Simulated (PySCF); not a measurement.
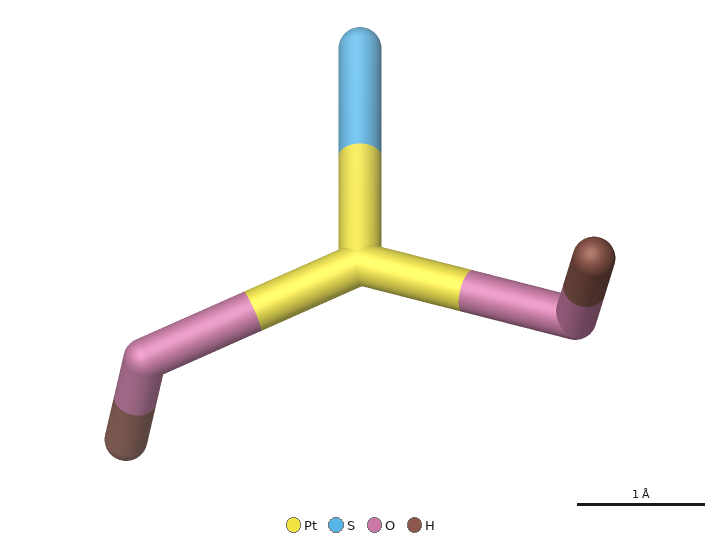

Stick drawing of a structure.

The species is neutral and a spin singlet. Computed geometry: PBE0/def2-SVP with core potentials optimisation.

What does the picture show?

The molecule is H₂O₂PtS. The point group is C2. Coordination: 1 Pt trigonal planar; 2 O bent.

The parts below concern this one geometry. Atoms keep their numbers from picture to picture.

## Electronic properties

Properties computed with RKS-based PBE0, Pt def2-SVP with ECP60, S def2-SVP, O def2-SVP, H def2-SVP; scalar-relativistic core potentials; density fitting (PySCF 2.14.0).

> Estimate the ideal-gas entropy at 298 K (rigid rotor, harmonic).

322.8 J/(mol K).

> Give the dipole moment at this level.

1.31 D.

> What is the HOMO energy (Kohn–Sham orbital)?

−6.64 eV.

> Estimate the harmonic zero-point energy.

78.5 kJ/mol.

## Bond orders

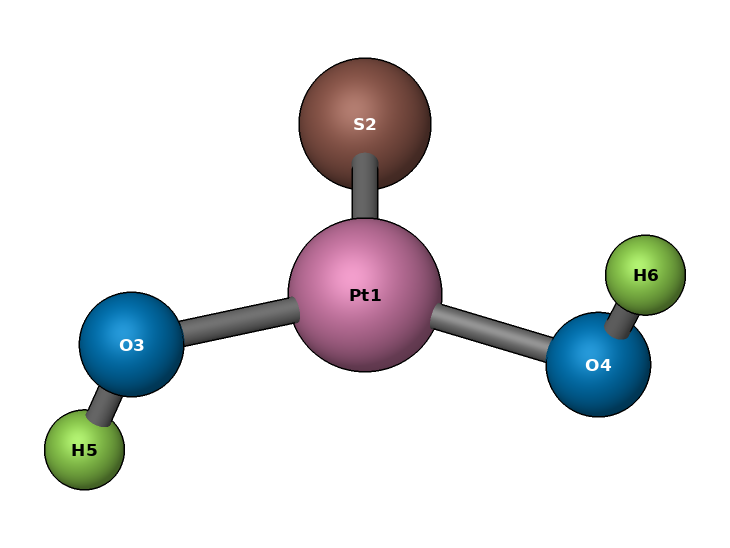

Every bond is drawn as one stick. Method: PBE0/def2-SVP, core potentials on Pt (PySCF 2.14.0).

> Which bond has the highest Mayer bond order?

Pt1–S2, 1.72, at a length of 2.096 Å.

List the Mayer bond orders of Pt1–S2, Pt1–O3, O3–H5 (one bond of each equivalent set).

| bond | Mayer order | length (Å) |
| --- | --- | --- |
| Pt1–S2 | 1.72 | 2.096 |
| Pt1–O3 | 0.97 | 1.876 |
| O3–H5 | 0.94 | 0.971 |

## Thermal motion

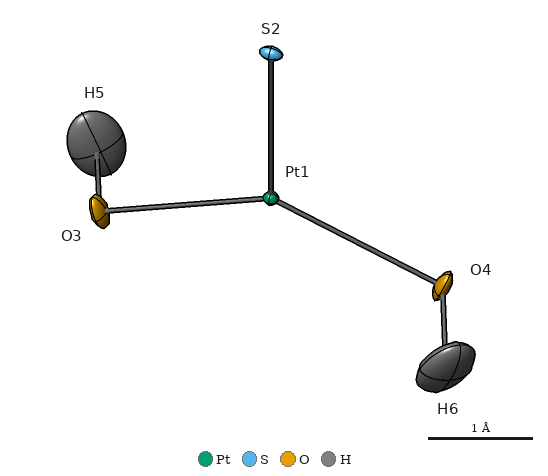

Displacement ellipsoids at the 50 % level, from the internal vibrations of the free molecule (harmonic, no overall translation or rotation; no half-axis is drawn under 0.075 Å). Vibrations computed with RKS-based PBE0, Pt def2-SVP with ECP60, S def2-SVP, O def2-SVP, H def2-SVP; scalar-relativistic core potentials; density fitting (PySCF 2.14.0). Temperature: 600 K.

Give the displacement parameters, one line for each set of equivalent atoms.

```tsv
atom	U_eq (Å²)	rms amplitudes (Å)
Pt1	0.00030	0.015, 0.016, 0.021
S2	0.0029	0.034, 0.043, 0.075
O3, O4	0.0085	0.048, 0.086, 0.126
H5, H6	0.0364	0.095, 0.179, 0.261
```

The search tried a few shapes and spins; others may lie lower.

The PySCF run behind this (6 atoms in its input) needed 2.3 min of wall time on 4 threads (processor not recorded).
